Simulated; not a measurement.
# Molecular dynamics, with input and output: CH₆AlN (part 1 of 4)

CH₆AlN, computed with RKS PBE-D4/def2-SVPD.

It belongs to a series of runs on one base structure; here: dynamics from the start. Figures and captions count atoms from 1; the log counts them from 0 in places.

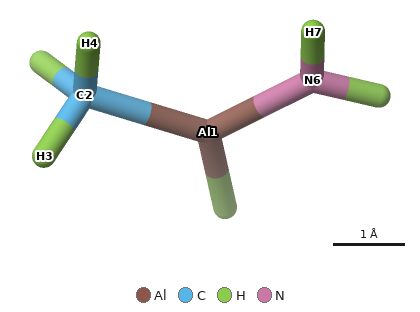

*The structure as given in the input (stick view, seen at a tilt; atoms are numbered from 1 in the order of the input). Sticks mark near contacts.*

Bond lengths as drawn: Al–C 1.96 Å, Al–H 1.60 Å, Al–N 1.80 Å, C–H 1.11 Å and H–N 1.02 Å.

**Input file**
```yaml
crystal:
  periodic: [false, false, false]
  atoms:
    - { symbol: Al, position_ang: [0.052733, 0.233692, 0.010555] }
    - { symbol: C, position_ang: [0.029368, -0.08149, 1.947978] }
    - { symbol: H, position_ang: [-0.776988, -0.788293, 2.236858] }
    - { symbol: H, position_ang: [0.985684, -0.495105, 2.327183] }
    - { symbol: H, position_ang: [-0.170647, 0.857092, 2.507569] }
    - { symbol: "N", position_ang: [1.5506, -0.097696, -0.925826] }
    - { symbol: H, position_ang: [2.425473, -0.452351, -0.537499] }
    - { symbol: H, position_ang: [1.6475, 0.039568, -1.932229] }
    - { symbol: H, position_ang: [-1.188623, 0.784583, -0.833088] }
basis:
  gaussian: { orbitals: def2-SVPD }
hamiltonian:
  xc: pbe
  dispersion: d4
md:
  timestep: 0.25
  n_steps: 300
  ensemble: nve
  temperature: 300.0
  initial_velocities: maxwell_boltzmann
  seed: 241149
```

Run as:
```bash
dft run input.yaml --threads 2 --pin off --max-ram 3072MiB --backend cpu --events-out ev --progress --plain --runs-dir out
```

**Log**
```
Engine: dft, aarch64-unknown-linux-gnu
Functional definition: PBE
  parameter kappa = 0.804
  parameter beta = 0.06672455060314922
  exchange = pbe_x(kappa = kappa, mu = beta*pi^2/3)
  correlation = pbe_c(beta = beta)
957 factors; their error is unknown
mean field evaluation 1: about -9196.1140 eV, gradient 8.3e1 eV
mean field evaluation 2: about -9144.1979 eV, gradient 1.4e2 eV
mean field evaluation 4: about -9211.1153 eV, gradient 1.7e1 eV
mean field evaluation 8: about -9211.7861 eV, gradient 1.4e-1 eV
mean field evaluation 16: about -9211.7315 eV, gradient 8.0e-5 eV
mean field -9211.73151141 eV, -338.5248891084 hartree, gradient 8.0e-5 eV, S^2 0.000000; 0 other end points of the search recorded, 0 dependent functions left out
the calculation of the forces begins
reference -9211.73156587 eV, -338.5248911098 hartree; 16, 16 occupied and 96, 96 virtual orbitals, 957 factors
md step     0: t =     0.00 fs  T =   300.0 K  F+E_penalty+E_count = -9211.85173573 eV  E_kin = 0.271446 eV  conserved = -9211.58028973 eV  (26 SCF iters)
these checks for a lower state are left out or cut short: starts, cluster_reference, orbital_swaps, neighbouring_geometries, increment
957 factors; their error is unknown
mean field -9211.73072419 eV, -338.5248601786 hartree, gradient 2.4e-5 eV, S^2 0.000000; 0 other end points of the search recorded, 0 dependent functions left out
the calculation of the forces begins
reference -9211.73077863 eV, -338.5248621793 hartree; 16, 16 occupied and 96, 96 virtual orbitals, 957 factors
md step     1: t =     0.25 fs  T =   299.1 K  F+E_penalty+E_count = -9211.85091942 eV  E_kin = 0.270633 eV  conserved = -9211.58028608 eV  (30 SCF iters)
[... from here on the SCF iterations and repeated set-up lines of each step are left out, up to the last step ...]
md step     2: t =     0.50 fs  T =   296.3 K  F+E_penalty+E_count = -9211.84839828 eV  E_kin = 0.268123 eV  conserved = -9211.58027478 eV  (30 SCF iters)
md step     3: t =     0.75 fs  T =   291.9 K  F+E_penalty+E_count = -9211.84435178 eV  E_kin = 0.264095 eV  conserved = -9211.58025691 eV  (30 SCF iters)
md step     4: t =     1.00 fs  T =   286.1 K  F+E_penalty+E_count = -9211.83906444 eV  E_kin = 0.258830 eV  conserved = -9211.58023402 eV  (30 SCF iters)
md step     5: t =     1.25 fs  T =   279.3 K  F+E_penalty+E_count = -9211.83289955 eV  E_kin = 0.252691 eV  conserved = -9211.58020836 eV  (30 SCF iters)
md step     6: t =     1.50 fs  T =   272.0 K  F+E_penalty+E_count = -9211.82626429 eV  E_kin = 0.246082 eV  conserved = -9211.58018236 eV  (30 SCF iters)
md step     7: t =     1.75 fs  T =   264.6 K  F+E_penalty+E_count = -9211.81957068 eV  E_kin = 0.239412 eV  conserved = -9211.58015855 eV  (30 SCF iters)
md step     8: t =     2.00 fs  T =   257.6 K  F+E_penalty+E_count = -9211.81319583 eV  E_kin = 0.233057 eV  conserved = -9211.58013917 eV  (30 SCF iters)
md step     9: t =     2.25 fs  T =   251.2 K  F+E_penalty+E_count = -9211.80744626 eV  E_kin = 0.227320 eV  conserved = -9211.58012608 eV  (30 SCF iters)
md step    10: t =     2.50 fs  T =   245.8 K  F+E_penalty+E_count = -9211.80252945 eV  E_kin = 0.222409 eV  conserved = -9211.58012028 eV  (30 SCF iters)
md step    11: t =     2.75 fs  T =   241.4 K  F+E_penalty+E_count = -9211.79853686 eV  E_kin = 0.218415 eV  conserved = -9211.58012211 eV  (30 SCF iters)
md step    12: t =     3.00 fs  T =   238.0 K  F+E_penalty+E_count = -9211.79543895 eV  E_kin = 0.215308 eV  conserved = -9211.58013103 eV  (30 SCF iters)
md step    13: t =     3.25 fs  T =   235.3 K  F+E_penalty+E_count = -9211.79309354 eV  E_kin = 0.212948 eV  conserved = -9211.58014583 eV  (30 SCF iters)
md step    14: t =     3.50 fs  T =   233.3 K  F+E_penalty+E_count = -9211.79126528 eV  E_kin = 0.211101 eV  conserved = -9211.58016468 eV  (30 SCF iters)
md step    15: t =     3.75 fs  T =   231.5 K  F+E_penalty+E_count = -9211.78965440 eV  E_kin = 0.209469 eV  conserved = -9211.58018550 eV  (30 SCF iters)
md step    16: t =     4.00 fs  T =   229.6 K  F+E_penalty+E_count = -9211.78793059 eV  E_kin = 0.207725 eV  conserved = -9211.58020591 eV  (30 SCF iters)
md step    17: t =     4.25 fs  T =   227.2 K  F+E_penalty+E_count = -9211.78576923 eV  E_kin = 0.205545 eV  conserved = -9211.58022381 eV  (27 SCF iters)
md step    18: t =     4.50 fs  T =   224.0 K  F+E_penalty+E_count = -9211.78288505 eV  E_kin = 0.202648 eV  conserved = -9211.58023747 eV  (30 SCF iters)
md step    19: t =     4.75 fs  T =   219.7 K  F+E_penalty+E_count = -9211.77906075 eV  E_kin = 0.198815 eV  conserved = -9211.58024555 eV  (30 SCF iters)
md step    20: t =     5.00 fs  T =   214.3 K  F+E_penalty+E_count = -9211.77416788 eV  E_kin = 0.193921 eV  conserved = -9211.58024732 eV  (30 SCF iters)
md step    21: t =     5.25 fs  T =   207.7 K  F+E_penalty+E_count = -9211.76817818 eV  E_kin = 0.187936 eV  conserved = -9211.58024263 eV  (30 SCF iters)
md step    22: t =     5.50 fs  T =   200.0 K  F+E_penalty+E_count = -9211.76116511 eV  E_kin = 0.180933 eV  conserved = -9211.58023224 eV  (30 SCF iters)
md step    23: t =     5.75 fs  T =   191.3 K  F+E_penalty+E_count = -9211.75329422 eV  E_kin = 0.173077 eV  conserved = -9211.58021711 eV  (30 SCF iters)
md step    24: t =     6.00 fs  T =   181.9 K  F+E_penalty+E_count = -9211.74480587 eV  E_kin = 0.164607 eV  conserved = -9211.58019893 eV  (30 SCF iters)
md step    25: t =     6.25 fs  T =   172.2 K  F+E_penalty+E_count = -9211.73598961 eV  E_kin = 0.155810 eV  conserved = -9211.58017950 eV  (30 SCF iters)
md step    26: t =     6.50 fs  T =   162.5 K  F+E_penalty+E_count = -9211.72715485 eV  E_kin = 0.146994 eV  conserved = -9211.58016078 eV  (30 SCF iters)
md step    27: t =     6.75 fs  T =   153.0 K  F+E_penalty+E_count = -9211.71859987 eV  E_kin = 0.138455 eV  conserved = -9211.58014458 eV  (30 SCF iters)
md step    28: t =     7.00 fs  T =   144.2 K  F+E_penalty+E_count = -9211.71058292 eV  E_kin = 0.130451 eV  conserved = -9211.58013239 eV  (30 SCF iters)
md step    29: t =     7.25 fs  T =   136.1 K  F+E_penalty+E_count = -9211.70329857 eV  E_kin = 0.123173 eV  conserved = -9211.58012513 eV  (30 SCF iters)
md step    30: t =     7.50 fs  T =   129.0 K  F+E_penalty+E_count = -9211.69686195 eV  E_kin = 0.116739 eV  conserved = -9211.58012338 eV  (30 SCF iters)
md step    31: t =     7.75 fs  T =   122.9 K  F+E_penalty+E_count = -9211.69130168 eV  E_kin = 0.111175 eV  conserved = -9211.58012686 eV  (30 SCF iters)
md step    32: t =     8.00 fs  T =   117.6 K  F+E_penalty+E_count = -9211.68656307 eV  E_kin = 0.106428 eV  conserved = -9211.58013484 eV  (30 SCF iters)
md step    33: t =     8.25 fs  T =   113.1 K  F+E_penalty+E_count = -9211.68251989 eV  E_kin = 0.102374 eV  conserved = -9211.58014613 eV  (30 SCF iters)
md step    34: t =     8.50 fs  T =   109.2 K  F+E_penalty+E_count = -9211.67899312 eV  E_kin = 0.098834 eV  conserved = -9211.58015925 eV  (30 SCF iters)
md step    35: t =     8.75 fs  T =   105.7 K  F+E_penalty+E_count = -9211.67577440 eV  E_kin = 0.095602 eV  conserved = -9211.58017263 eV  (28 SCF iters)
md step    36: t =     9.00 fs  T =   102.2 K  F+E_penalty+E_count = -9211.67265115 eV  E_kin = 0.092466 eV  conserved = -9211.58018476 eV  (30 SCF iters)
md step    37: t =     9.25 fs  T =    98.6 K  F+E_penalty+E_count = -9211.66943070 eV  E_kin = 0.089236 eV  conserved = -9211.58019432 eV  (30 SCF iters)
md step    38: t =     9.50 fs  T =    94.8 K  F+E_penalty+E_count = -9211.66596108 eV  E_kin = 0.085761 eV  conserved = -9211.58020037 eV  (30 SCF iters)
md step    39: t =     9.75 fs  T =    90.6 K  F+E_penalty+E_count = -9211.66214634 eV  E_kin = 0.081944 eV  conserved = -9211.58020236 eV  (30 SCF iters)
md step    40: t =    10.00 fs  T =    85.9 K  F+E_penalty+E_count = -9211.65795528 eV  E_kin = 0.077755 eV  conserved = -9211.58020020 eV  (30 SCF iters)
md step    41: t =    10.25 fs  T =    80.9 K  F+E_penalty+E_count = -9211.65342290 eV  E_kin = 0.073229 eV  conserved = -9211.58019424 eV  (30 SCF iters)
md step    42: t =    10.50 fs  T =    75.7 K  F+E_penalty+E_count = -9211.64864475 eV  E_kin = 0.068460 eV  conserved = -9211.58018524 eV  (30 SCF iters)
md step    43: t =    10.75 fs  T =    70.3 K  F+E_penalty+E_count = -9211.64376511 eV  E_kin = 0.063591 eV  conserved = -9211.58017422 eV  (30 SCF iters)
md step    44: t =    11.00 fs  T =    65.0 K  F+E_penalty+E_count = -9211.63896040 eV  E_kin = 0.058798 eV  conserved = -9211.58016240 eV  (30 SCF iters)
md step    45: t =    11.25 fs  T =    60.0 K  F+E_penalty+E_count = -9211.63442005 eV  E_kin = 0.054269 eV  conserved = -9211.58015101 eV  (30 SCF iters)
md step    46: t =    11.50 fs  T =    55.5 K  F+E_penalty+E_count = -9211.63032697 eV  E_kin = 0.050186 eV  conserved = -9211.58014111 eV  (30 SCF iters)
md step    47: t =    11.75 fs  T =    51.6 K  F+E_penalty+E_count = -9211.62684028 eV  E_kin = 0.046707 eV  conserved = -9211.58013355 eV  (30 SCF iters)
md step    48: t =    12.00 fs  T =    48.6 K  F+E_penalty+E_count = -9211.62408166 eV  E_kin = 0.043953 eV  conserved = -9211.58012885 eV  (22 SCF iters)
md step    49: t =    12.25 fs  T =    46.4 K  F+E_penalty+E_count = -9211.62212722 eV  E_kin = 0.042000 eV  conserved = -9211.58012720 eV  (22 SCF iters)
md step    50: t =    12.50 fs  T =    45.2 K  F+E_penalty+E_count = -9211.62100478 eV  E_kin = 0.040876 eV  conserved = -9211.58012833 eV  (22 SCF iters)
md step    51: t =    12.75 fs  T =    44.8 K  F+E_penalty+E_count = -9211.62069698 eV  E_kin = 0.040565 eV  conserved = -9211.58013182 eV  (22 SCF iters)
md step    52: t =    13.00 fs  T =    45.3 K  F+E_penalty+E_count = -9211.62114843 eV  E_kin = 0.041011 eV  conserved = -9211.58013702 eV  (22 SCF iters)
md step    53: t =    13.25 fs  T =    46.6 K  F+E_penalty+E_count = -9211.62227611 eV  E_kin = 0.042133 eV  conserved = -9211.58014319 eV  (30 SCF iters)
md step    54: t =    13.50 fs  T =    48.4 K  F+E_penalty+E_count = -9211.62398128 eV  E_kin = 0.043832 eV  conserved = -9211.58014958 eV  (30 SCF iters)
md step    55: t =    13.75 fs  T =    50.8 K  F+E_penalty+E_count = -9211.62616146 eV  E_kin = 0.046006 eV  conserved = -9211.58015551 eV  (28 SCF iters)
md step    56: t =    14.00 fs  T =    53.7 K  F+E_penalty+E_count = -9211.62872129 eV  E_kin = 0.048561 eV  conserved = -9211.58016045 eV  (30 SCF iters)
md step    57: t =    14.25 fs  T =    56.8 K  F+E_penalty+E_count = -9211.63158116 eV  E_kin = 0.051417 eV  conserved = -9211.58016404 eV  (30 SCF iters)
md step    58: t =    14.50 fs  T =    60.3 K  F+E_penalty+E_count = -9211.63468292 eV  E_kin = 0.054517 eV  conserved = -9211.58016614 eV  (30 SCF iters)
md step    59: t =    14.75 fs  T =    63.9 K  F+E_penalty+E_count = -9211.63799214 eV  E_kin = 0.057825 eV  conserved = -9211.58016683 eV  (30 SCF iters)
md step    60: t =    15.00 fs  T =    67.8 K  F+E_penalty+E_count = -9211.64149664 eV  E_kin = 0.061330 eV  conserved = -9211.58016640 eV  (30 SCF iters)
md step    61: t =    15.25 fs  T =    71.9 K  F+E_penalty+E_count = -9211.64520160 eV  E_kin = 0.065036 eV  conserved = -9211.58016540 eV  (30 SCF iters)
md step    62: t =    15.50 fs  T =    76.2 K  F+E_penalty+E_count = -9211.64912150 eV  E_kin = 0.068957 eV  conserved = -9211.58016444 eV  (30 SCF iters)
md step    63: t =    15.75 fs  T =    80.8 K  F+E_penalty+E_count = -9211.65327042 eV  E_kin = 0.073106 eV  conserved = -9211.58016411 eV  (30 SCF iters)
md step    64: t =    16.00 fs  T =    85.6 K  F+E_penalty+E_count = -9211.65765202 eV  E_kin = 0.077487 eV  conserved = -9211.58016497 eV  (30 SCF iters)
md step    65: t =    16.25 fs  T =    90.7 K  F+E_penalty+E_count = -9211.66225092 eV  E_kin = 0.082083 eV  conserved = -9211.58016742 eV  (30 SCF iters)
md step    66: t =    16.50 fs  T =    96.0 K  F+E_penalty+E_count = -9211.66702698 eV  E_kin = 0.086855 eV  conserved = -9211.58017150 eV  (30 SCF iters)
md step    67: t =    16.75 fs  T =   101.4 K  F+E_penalty+E_count = -9211.67191421 eV  E_kin = 0.091737 eV  conserved = -9211.58017701 eV  (30 SCF iters)
md step    68: t =    17.00 fs  T =   106.8 K  F+E_penalty+E_count = -9211.67682424 eV  E_kin = 0.096641 eV  conserved = -9211.58018343 eV  (30 SCF iters)
md step    69: t =    17.25 fs  T =   112.1 K  F+E_penalty+E_count = -9211.68165447 eV  E_kin = 0.101464 eV  conserved = -9211.58019004 eV  (30 SCF iters)
md step    70: t =    17.50 fs  T =   117.3 K  F+E_penalty+E_count = -9211.68629963 eV  E_kin = 0.106104 eV  conserved = -9211.58019597 eV  (30 SCF iters)
md step    71: t =    17.75 fs  T =   122.1 K  F+E_penalty+E_count = -9211.69066523 eV  E_kin = 0.110465 eV  conserved = -9211.58020038 eV  (29 SCF iters)
md step    72: t =    18.00 fs  T =   126.5 K  F+E_penalty+E_count = -9211.69468077 eV  E_kin = 0.114478 eV  conserved = -9211.58020258 eV  (29 SCF iters)
md step    73: t =    18.25 fs  T =   130.5 K  F+E_penalty+E_count = -9211.69831097 eV  E_kin = 0.118109 eV  conserved = -9211.58020208 eV  (29 SCF iters)
md step    74: t =    18.50 fs  T =   134.1 K  F+E_penalty+E_count = -9211.70156336 eV  E_kin = 0.121365 eV  conserved = -9211.58019869 eV  (28 SCF iters)
md step    75: t =    18.75 fs  T =   137.4 K  F+E_penalty+E_count = -9211.70449113 eV  E_kin = 0.124299 eV  conserved = -9211.58019256 eV  (29 SCF iters)
md step    76: t =    19.00 fs  T =   140.4 K  F+E_penalty+E_count = -9211.70719074 eV  E_kin = 0.127007 eV  conserved = -9211.58018418 eV  (29 SCF iters)
md step    77: t =    19.25 fs  T =   143.3 K  F+E_penalty+E_count = -9211.70979419 eV  E_kin = 0.129620 eV  conserved = -9211.58017441 eV  (29 SCF iters)
md step    78: t =    19.50 fs  T =   146.2 K  F+E_penalty+E_count = -9211.71245622 eV  E_kin = 0.132292 eV  conserved = -9211.58016414 eV  (29 SCF iters)
md step    79: t =    19.75 fs  T =   149.4 K  F+E_penalty+E_count = -9211.71533833 eV  E_kin = 0.135184 eV  conserved = -9211.58015461 eV  (29 SCF iters)
md step    80: t =    20.00 fs  T =   153.0 K  F+E_penalty+E_count = -9211.71858983 eV  E_kin = 0.138443 eV  conserved = -9211.58014703 eV  (29 SCF iters)
md step    81: t =    20.25 fs  T =   157.1 K  F+E_penalty+E_count = -9211.72232880 eV  E_kin = 0.142186 eV  conserved = -9211.58014251 eV  (29 SCF iters)
md step    82: t =    20.50 fs  T =   161.9 K  F+E_penalty+E_count = -9211.72662471 eV  E_kin = 0.146483 eV  conserved = -9211.58014194 eV  (29 SCF iters)
md step    83: t =    20.75 fs  T =   167.3 K  F+E_penalty+E_count = -9211.73148499 eV  E_kin = 0.151339 eV  conserved = -9211.58014571 eV  (29 SCF iters)
md step    84: t =    21.00 fs  T =   173.2 K  F+E_penalty+E_count = -9211.73684811 eV  E_kin = 0.156694 eV  conserved = -9211.58015392 eV  (29 SCF iters)
md step    85: t =    21.25 fs  T =   179.5 K  F+E_penalty+E_count = -9211.74258344 eV  E_kin = 0.162418 eV  conserved = -9211.58016593 eV  (29 SCF iters)
md step    86: t =    21.50 fs  T =   186.0 K  F+E_penalty+E_count = -9211.74850023 eV  E_kin = 0.168319 eV  conserved = -9211.58018075 eV  (29 SCF iters)
md step    87: t =    21.75 fs  T =   192.5 K  F+E_penalty+E_count = -9211.75436372 eV  E_kin = 0.174167 eV  conserved = -9211.58019699 eV  (29 SCF iters)
md step    88: t =    22.00 fs  T =   198.6 K  F+E_penalty+E_count = -9211.75991755 eV  E_kin = 0.179705 eV  conserved = -9211.58021294 eV  (29 SCF iters)
md step    89: t =    22.25 fs  T =   204.1 K  F+E_penalty+E_count = -9211.76491014 eV  E_kin = 0.184683 eV  conserved = -9211.58022692 eV  (29 SCF iters)
md step    90: t =    22.50 fs  T =   208.8 K  F+E_penalty+E_count = -9211.76912151 eV  E_kin = 0.188884 eV  conserved = -9211.58023744 eV  (29 SCF iters)
md step    91: t =    22.75 fs  T =   212.4 K  F+E_penalty+E_count = -9211.77238765 eV  E_kin = 0.192144 eV  conserved = -9211.58024336 eV  (29 SCF iters)
md step    92: t =    23.00 fs  T =   214.8 K  F+E_penalty+E_count = -9211.77461926 eV  E_kin = 0.194375 eV  conserved = -9211.58024379 eV  (29 SCF iters)
md step    93: t =    23.25 fs  T =   216.1 K  F+E_penalty+E_count = -9211.77581337 eV  E_kin = 0.195575 eV  conserved = -9211.58023861 eV  (29 SCF iters)
md step    94: t =    23.50 fs  T =   216.4 K  F+E_penalty+E_count = -9211.77605524 eV  E_kin = 0.195827 eV  conserved = -9211.58022834 eV  (28 SCF iters)
md step    95: t =    23.75 fs  T =   215.8 K  F+E_penalty+E_count = -9211.77551071 eV  E_kin = 0.195297 eV  conserved = -9211.58021401 eV  (29 SCF iters)
md step    96: t =    24.00 fs  T =   214.6 K  F+E_penalty+E_count = -9211.77440960 eV  E_kin = 0.194212 eV  conserved = -9211.58019714 eV  (29 SCF iters)
```

The PBE-D4/def2-SVPD dynamics run behind this (9 atoms in its input) took 6.5 min of wall time on 2 threads of Arm Neoverse V2, with a peak memory of 0.12 GiB. The host was shared with other jobs. The program was a development build.
